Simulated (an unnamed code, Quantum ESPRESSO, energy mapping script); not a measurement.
## CrTe in the zinc-blende structure: energy mapping under PBE+U (4.62 eV), QE, GBRV

Aim: the exchange couplings of CrTe in the zinc-blende structure from the energies of a few collinear orders, and the ordering temperature that they give.

Program: Quantum ESPRESSO 7.5. Level of theory: PBE with U = 4.62 eV on Cr d, ortho-atomic projectors, occupation width 0.25 eV; plane waves, U on orthogonalised atomic orbitals unless named otherwise, collinear spin, no spin–orbit coupling. Results are calculated unless marked as measured.

## (1) The starting structure

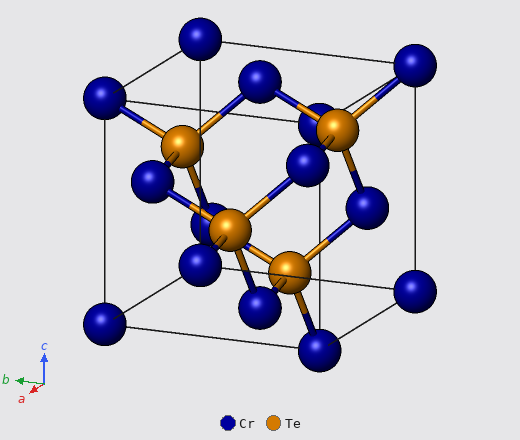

The cell as given, from a free direction (chromium blue, tellurium orange). This picture shows the conventional cell, with its axes. Bonds to atoms that aren't drawn are left out. Some periodic images of atoms are drawn too.

This cell was built for the study (zincblende prototype, lattice guessed from radii), not taken from an experiment; the compound need not form in this structure.

The cell was relaxed beforehand in the unnamed code under PBEsol with U = 3.68 eV on Cr d, ortho-atomic projectors, from parallel moments.

The U corrects the self-interaction that lets semilocal functionals spread d and f electrons too far. Its value here is typed, not computed. These runs use Quantum ESPRESSO. Settings are also changed on purpose: occupation width 0.25 eV.

## (2) Order 1: parallel, cell A of 4 atoms

Each cell gets its own parallel run on the same mesh, so that most of the mesh error cancels in the differences.

The potential files are GBRV's for PBE; pw.x takes the functional from them.

File pw.in:

```
&control
  calculation = 'scf'
  prefix = 'pw'
  outdir = './tmp/'
  pseudo_dir = './pseudo/'
  verbosity = 'low'
/
&system
  ibrav = 0
  nat = 4
  ntyp = 2
  ecutwfc = 45
  ecutrho = 360
  nbnd = 35
  occupations = 'smearing'
  smearing = 'fd'
  degauss = 0.0183747
  nspin = 2
  starting_magnetization(1) = 0.2143
/
&electrons
  conv_thr = 1.0e-08
  electron_maxstep = 120
  mixing_beta = 0.3
  mixing_mode = 'plain'
/
ATOMIC_SPECIES
  Cr 51.9961 Cr.upf
  Te 127.6000 Te.upf
CELL_PARAMETERS angstrom
  0.00000000 -3.13401183 -3.13401183
  -3.13401183 0.00000000 -3.13401183
  3.13401183 3.13401183 -6.26802366
ATOMIC_POSITIONS crystal
  Cr 0.50000000 0.50000000 0.50000000
  Cr 0.00000000 0.00000000 0.00000000
  Te 0.12500000 0.12500000 0.62500000
  Te 0.62500000 0.62500000 0.12500000
K_POINTS automatic
  8 8 8 0 0 0
HUBBARD {ortho-atomic}
U Cr-3d 4.62
```

Started as:

```bash
> OMP_NUM_THREADS=1 mpirun -n 8 pw.x -nk 8 -in pw.in > pw.out
```

Log:

```text
Program PWSCF v.7.5 starts
[...]
unit-cell volume          =     830.9186 (a.u.)^3
     number of atoms/cell      =            4
[...]
number of electrons       =        40.00
     number of Kohn-Sham states=           35
     kinetic-energy cutoff     =      45.0000  Ry
     charge density cutoff     =     360.0000  Ry
     scf convergence threshold =      1.0E-08
[...]
Exchange-correlation= SLA  PW   PBE  PBE
[...]
Hubbard projectors: ortho-atomic
     Hubbard parameters of DFT+U (Dudarev formulation) in eV:
[...]
atomic species   magnetization
[...]
6 Sym. Ops. (no inversion) found
[...]
number of k points=    65  Fermi-Dirac smearing, width (Ry)=  0.0184
[...]
Number of occupied Hubbard levels =    6.8000
     Atomic wfc used for Hubbard projectors are orthogonalized
[...]
iteration #  1     ecut=    45.00 Ry     beta= 0.30
[...]
Number of occupied Hubbard levels =    7.5761
[...]
total energy              =    -403.13052162 Ry
     estimated scf accuracy    <       1.80648930 Ry
     total magnetization       =     7.80 Bohr mag/cell
     absolute magnetization    =     8.00 Bohr mag/cell
     iteration #  2     ecut=    45.00 Ry     beta= 0.30
[...]
total energy              =    -403.63530891 Ry
     estimated scf accuracy    <       0.41556698 Ry
     total magnetization       =     8.09 Bohr mag/cell
     absolute magnetization    =     9.44 Bohr mag/cell
     iteration #  3     ecut=    45.00 Ry     beta= 0.30
[...]
total energy              =    -403.70642916 Ry
     estimated scf accuracy    <       0.07138334 Ry
     total magnetization       =     8.02 Bohr mag/cell
     absolute magnetization    =     9.23 Bohr mag/cell
     iteration #  4     ecut=    45.00 Ry     beta= 0.30
[...]
total energy              =    -403.72156073 Ry
     estimated scf accuracy    <       0.00708947 Ry
     total magnetization       =     8.01 Bohr mag/cell
     absolute magnetization    =     9.39 Bohr mag/cell
     iteration #  5     ecut=    45.00 Ry     beta= 0.30
[...]
total energy              =    -403.72376997 Ry
     estimated scf accuracy    <       0.00216122 Ry
     total magnetization       =     8.02 Bohr mag/cell
     absolute magnetization    =     9.63 Bohr mag/cell
     iteration #  6     ecut=    45.00 Ry     beta= 0.30
[...]
total energy              =    -403.72411057 Ry
     estimated scf accuracy    <       0.00091034 Ry
     total magnetization       =     8.02 Bohr mag/cell
     absolute magnetization    =     9.64 Bohr mag/cell
     iteration #  7     ecut=    45.00 Ry     beta= 0.30
[...]
total energy              =    -403.72439226 Ry
     estimated scf accuracy    <       0.00042721 Ry
     total magnetization       =     8.01 Bohr mag/cell
     absolute magnetization    =     9.67 Bohr mag/cell
     iteration #  8     ecut=    45.00 Ry     beta= 0.30
[...]
total energy              =    -403.72440065 Ry
     estimated scf accuracy    <       0.00011880 Ry
     total magnetization       =     8.01 Bohr mag/cell
     absolute magnetization    =     9.69 Bohr mag/cell
     iteration #  9     ecut=    45.00 Ry     beta= 0.30
[...]
total energy              =    -403.72442061 Ry
     estimated scf accuracy    <       0.00000267 Ry
     total magnetization       =     8.01 Bohr mag/cell
     absolute magnetization    =     9.70 Bohr mag/cell
     iteration # 10     ecut=    45.00 Ry     beta= 0.30
[...]
total energy              =    -403.72442049 Ry
     estimated scf accuracy    <       0.00000402 Ry
     total magnetization       =     8.01 Bohr mag/cell
     absolute magnetization    =     9.70 Bohr mag/cell
     iteration # 11     ecut=    45.00 Ry     beta= 0.30
[...]
total energy              =    -403.72442115 Ry
     estimated scf accuracy    <       0.00000005 Ry
     total magnetization       =     8.01 Bohr mag/cell
     absolute magnetization    =     9.71 Bohr mag/cell
     iteration # 12     ecut=    45.00 Ry     beta= 0.30
[...]
total energy              =    -403.72442119 Ry
     estimated scf accuracy    <       0.00000006 Ry
     total magnetization       =     8.01 Bohr mag/cell
     absolute magnetization    =     9.71 Bohr mag/cell
     iteration # 13     ecut=    45.00 Ry     beta= 0.30
[...]
total energy              =    -403.72442121 Ry
     estimated scf accuracy    <       0.00000001 Ry
     total magnetization       =     8.01 Bohr mag/cell
     absolute magnetization    =     9.71 Bohr mag/cell
     iteration # 14     ecut=    45.00 Ry     beta= 0.30
[...]
Magnetic moment per site  (integrated on atomic sphere of radius R)
     atom   1 (R=0.253)  charge= 12.4639  magn=  3.9475
     atom   2 (R=0.253)  charge= 12.4639  magn=  3.9475
     atom   3 (R=0.253)  charge=  3.2380  magn= -0.2873
     atom   4 (R=0.253)  charge=  3.2380  magn= -0.2873
     End of self-consistent calculation
     =================== HUBBARD OCCUPATIONS ===================
     ------------------------ ATOM    1 ------------------------
     Tr[ns(  1)] (up, down, total) =   4.48501  0.13368  4.61870
     Atomic magnetic moment for atom   1 =   4.35133
     SPIN  1
     eigenvalues:
       0.860  0.860  0.860  0.952  0.952
     eigenvectors (columns):
      -0.000 -0.000 -0.000 -0.373  0.928
      -0.190 -0.794  0.577  0.000 -0.000
      -0.593  0.562  0.577 -0.000 -0.000
       0.000 -0.000  0.000 -0.928 -0.373
       0.783  0.232  0.577 -0.000  0.000
     occupation matrix ns (before diag.):
       0.952 -0.000 -0.000 -0.000  0.000
      -0.000  0.860  0.000 -0.000  0.000
      -0.000  0.000  0.860  0.000  0.000
      -0.000 -0.000  0.000  0.952 -0.000
[...]
SPIN  2
     eigenvalues:
[...]
eigenvectors (columns):
[...]
occupation matrix ns (before diag.):
[...]
------------------------ ATOM    2 ------------------------
     Tr[ns(  2)] (up, down, total) =   4.48501  0.13368  4.61870
     Atomic magnetic moment for atom   2 =   4.35133
     SPIN  1
     eigenvalues:
[...]
eigenvectors (columns):
[...]
occupation matrix ns (before diag.):
[...]
SPIN  2
     eigenvalues:
[...]
eigenvectors (columns):
[...]
occupation matrix ns (before diag.):
       0.012 -0.000 -0.000 -0.000  0.000
      -0.000  0.037 -0.000 -0.000 -0.000
      -0.000 -0.000  0.037  0.000 -0.000
      -0.000 -0.000  0.000  0.012 -0.000
       0.000 -0.000 -0.000 -0.000  0.037
     Number of occupied Hubbard levels =    9.2374
     Number of k-points >= 100: set verbosity='high' to print the bands.
     the Fermi energy is     5.5832 ev
!    total energy              =    -403.72442122 Ry
     estimated scf accuracy    <          1.2E-09 Ry
     smearing contrib. (-TS)   =      -0.02983214 Ry
     internal energy E=F+TS    =    -403.69458909 Ry
     The total energy is F=E-TS. E is the sum of the following terms:
     one-electron contribution =    -273.66756923 Ry
     hartree contribution      =     146.50290384 Ry
     xc contribution           =     -74.37546896 Ry
     ewald contribution        =    -202.35181373 Ry
     Hubbard energy            =       0.19735900 Ry
     total magnetization       =     8.01 Bohr mag/cell
     absolute magnetization    =     9.71 Bohr mag/cell
     convergence has been achieved in  14 iterations
=------------------------------------------------------------------------------=
   JOB DONE.
=------------------------------------------------------------------------------=
```

Wall time 58 s (8 MPI ranks of Arm Neoverse V2, shared host); peak memory 1.7 GiB; 7.8 min of CPU time.

The run ends ferromagnetic.

## (3) Compensated +− start in cell A (4 atoms)

This order reverses 6 of the 12 neighbours at 4.43 Å and 6 of the 6 neighbours at 6.27 Å, counted for an average magnetic atom.

pw.in: that of step 2 with these lines changed.

```diff
@@ -10,6 +10,6 @@
   nat = 4
-  ntyp = 2
+  ntyp = 3
   ecutwfc = 45
   ecutrho = 360
-  nbnd = 35
+  nbnd = 31
   occupations = 'smearing'
@@ -19,2 +19,3 @@
   starting_magnetization(1) = 0.2143
+  starting_magnetization(2) = -0.2143
 /
@@ -27,3 +28,4 @@
 ATOMIC_SPECIES
-  Cr 51.9961 Cr.upf
+  Cr1 51.9961 Cr.upf
+  Cr2 51.9961 Cr.upf
   Te 127.6000 Te.upf
@@ -34,4 +36,4 @@
 ATOMIC_POSITIONS crystal
-  Cr 0.50000000 0.50000000 0.50000000
-  Cr 0.00000000 0.00000000 0.00000000
+  Cr1 0.50000000 0.50000000 0.50000000
+  Cr2 0.00000000 0.00000000 0.00000000
   Te 0.12500000 0.12500000 0.62500000
@@ -41,2 +43,3 @@
 HUBBARD {ortho-atomic}
-U Cr-3d 4.62
+U Cr1-3d 4.62
+U Cr2-3d 4.62
```

Log:

```text
[banner, memory and clock lines left out]
Program PWSCF v.7.5 starts
[...]
unit-cell volume          =     830.9186 (a.u.)^3
     number of atoms/cell      =            4
[...]
number of electrons       =        40.00
     number of Kohn-Sham states=           31
     kinetic-energy cutoff     =      45.0000  Ry
     charge density cutoff     =     360.0000  Ry
     scf convergence threshold =      1.0E-08
[...]
Exchange-correlation= SLA  PW   PBE  PBE
[...]
Hubbard projectors: ortho-atomic
     Hubbard parameters of DFT+U (Dudarev formulation) in eV:
[...]
atomic species   magnetization
[...]
6 Sym. Ops. (no inversion) found
[...]
number of k points=    65  Fermi-Dirac smearing, width (Ry)=  0.0184
[...]
Number of occupied Hubbard levels =    6.8000
     Atomic wfc used for Hubbard projectors are orthogonalized
[...]
iteration #  1     ecut=    45.00 Ry     beta= 0.30
[...]
Number of occupied Hubbard levels =    7.4882
[...]
total energy              =    -403.05776176 Ry
     estimated scf accuracy    <       1.95480258 Ry
     total magnetization       =     0.00 Bohr mag/cell
     absolute magnetization    =     7.47 Bohr mag/cell
     iteration #  2     ecut=    45.00 Ry     beta= 0.30
[...]
total energy              =    -403.61173375 Ry
     estimated scf accuracy    <       0.45950534 Ry
     total magnetization       =     0.00 Bohr mag/cell
     absolute magnetization    =     9.28 Bohr mag/cell
     iteration #  3     ecut=    45.00 Ry     beta= 0.30
[...]
total energy              =    -403.67806104 Ry
     estimated scf accuracy    <       0.08786951 Ry
     total magnetization       =    -0.00 Bohr mag/cell
     absolute magnetization    =     9.01 Bohr mag/cell
[...]
total energy              =    -403.69985216 Ry
[...]
iteration # 14     ecut=    45.00 Ry     beta= 0.30
[...]
total energy              =    -403.69985222 Ry
     estimated scf accuracy    <       0.00000002 Ry
     total magnetization       =    -0.00 Bohr mag/cell
     absolute magnetization    =     9.41 Bohr mag/cell
     iteration # 15     ecut=    45.00 Ry     beta= 0.30
[...]
Magnetic moment per site  (integrated on atomic sphere of radius R)
     atom   1 (R=0.253)  charge= 12.4597  magn=  3.9396
     atom   2 (R=0.253)  charge= 12.4596  magn= -3.9395
     atom   3 (R=0.253)  charge=  3.2385  magn= -0.1662
     atom   4 (R=0.253)  charge=  3.2385  magn=  0.1662
     End of self-consistent calculation
     =================== HUBBARD OCCUPATIONS ===================
     ------------------------ ATOM    1 ------------------------
     Tr[ns(  1)] (up, down, total) =   4.47669  0.13368  4.61037
     Atomic magnetic moment for atom   1 =   4.34300
     SPIN  1
     eigenvalues:
       0.844  0.844  0.869  0.960  0.960
     eigenvectors (columns):
       0.027  0.009 -0.000  0.307 -0.951
      -0.173 -0.798  0.577  0.023 -0.005
[...]
occupation matrix ns (before diag.):
[...]
SPIN  2
     eigenvalues:
[...]
eigenvectors (columns):
[...]
occupation matrix ns (before diag.):
[...]
------------------------ ATOM    2 ------------------------
     Tr[ns(  2)] (up, down, total) =   0.13368  4.47667  4.61036
     Atomic magnetic moment for atom   2 =  -4.34299
     SPIN  1
     eigenvalues:
[...]
eigenvectors (columns):
[...]
occupation matrix ns (before diag.):
[...]
SPIN  2
     eigenvalues:
[...]
eigenvectors (columns):
[...]
occupation matrix ns (before diag.):
[...]
-0.000  0.002 -0.002  0.960 -0.000
      -0.003  0.008  0.008 -0.000  0.853
     Number of occupied Hubbard levels =    9.2207
     Number of k-points >= 100: set verbosity='high' to print the bands.
     the Fermi energy is     5.5106 ev
!    total energy              =    -403.69985223 Ry
     estimated scf accuracy    <          1.9E-09 Ry
     smearing contrib. (-TS)   =      -0.04213531 Ry
     internal energy E=F+TS    =    -403.65771693 Ry
     The total energy is F=E-TS. E is the sum of the following terms:
     one-electron contribution =    -273.59679869 Ry
     hartree contribution      =     146.45925154 Ry
     xc contribution           =     -74.36657321 Ry
     ewald contribution        =    -202.35181373 Ry
     Hubbard energy            =       0.19821717 Ry
     total magnetization       =     0.00 Bohr mag/cell
     absolute magnetization    =     9.41 Bohr mag/cell
     convergence has been achieved in  15 iterations
```

It took 55 s on 8 MPI ranks; peak memory 1.6 GiB; 7.4 min of CPU time.

The run ends antiferromagnetic, 208.99 meV a magnetic atom above the parallel order of its cell (energies taken at zero occupation width, not the printed F).

## (4) Run 3 (parallel; cell B, 4 atoms)

A new cell needs its own zero of energy.

This run holds the same structure in another cell (c 7.677 → 6.268 Å, α 73.2 → 90.0°, β 73.2 → 90.0°, γ 60.0 → 90.0°).

File pw.in:

```
&control
  calculation = 'scf'
  prefix = 'pw'
  outdir = './tmp/'
  pseudo_dir = './pseudo/'
  verbosity = 'low'
/
&system
  ibrav = 0
  nat = 4
  ntyp = 2
  ecutwfc = 45
  ecutrho = 360
  nbnd = 35
  occupations = 'smearing'
  smearing = 'fd'
  degauss = 0.0183747
  nspin = 2
  starting_magnetization(1) = 0.2143
/
&electrons
  conv_thr = 1.0e-08
  electron_maxstep = 120
  mixing_beta = 0.3
  mixing_mode = 'plain'
/
ATOMIC_SPECIES
  Cr 51.9961 Cr.upf
  Te 127.6000 Te.upf
CELL_PARAMETERS angstrom
  0.00000000 -3.13401183 -3.13401183
  0.00000000 3.13401183 -3.13401183
  6.26802366 0.00000000 0.00000000
ATOMIC_POSITIONS crystal
  Cr 0.50000000 0.50000000 0.50000000
  Cr 0.00000000 0.00000000 0.00000000
  Te 0.00000000 0.50000000 0.75000000
  Te 0.50000000 0.00000000 0.25000000
K_POINTS automatic
  7 7 5 0 0 0
HUBBARD {ortho-atomic}
U Cr-3d 4.62
```

Log:

```text
[banner, memory and clock lines left out]
Program PWSCF v.7.5 starts
[...]
unit-cell volume          =     830.9186 (a.u.)^3
     number of atoms/cell      =            4
[...]
number of electrons       =        40.00
     number of Kohn-Sham states=           35
     kinetic-energy cutoff     =      45.0000  Ry
     charge density cutoff     =     360.0000  Ry
[...]
The total energy is F=E-TS. E is the sum of the following terms:
     one-electron contribution =    -273.66863557 Ry
     hartree contribution      =     146.50406653 Ry
     xc contribution           =     -74.37561484 Ry
     ewald contribution        =    -202.35181373 Ry
     Hubbard energy            =       0.19734054 Ry
     total magnetization       =     8.01 Bohr mag/cell
     absolute magnetization    =     9.71 Bohr mag/cell
     convergence has been achieved in  14 iterations
[key lines of the parts left out:]
!    total energy              =    -403.72443149 Ry
the Fermi energy is     5.5839 ev
```

The job ended after 31 s (8 MPI ranks; peak memory 1.3 GiB).

The run ends ferromagnetic. For each magnetic atom its energy differs from the parallel run of the first cell by -0.27 meV, an error that one common reference would have brought in.

[end of part 1 of 2]

[Logs and program files are shortened in this print: banners, set-up blocks, solver, clock and traceback lines can be left out without a mark of their own.]

[Logs are printed without paths, hosts, clocks, repeated set-up lines and the standing remarks that a program may print on its own settings, such as how far it seeks lower states.]

[Hosts, paths, dates, database ids (printed as entryN), source tags and the programs' standing remarks are cut or masked in the printed files.]

[Where a cell is said to come from a database of computed structures, the database is the Materials Project.]
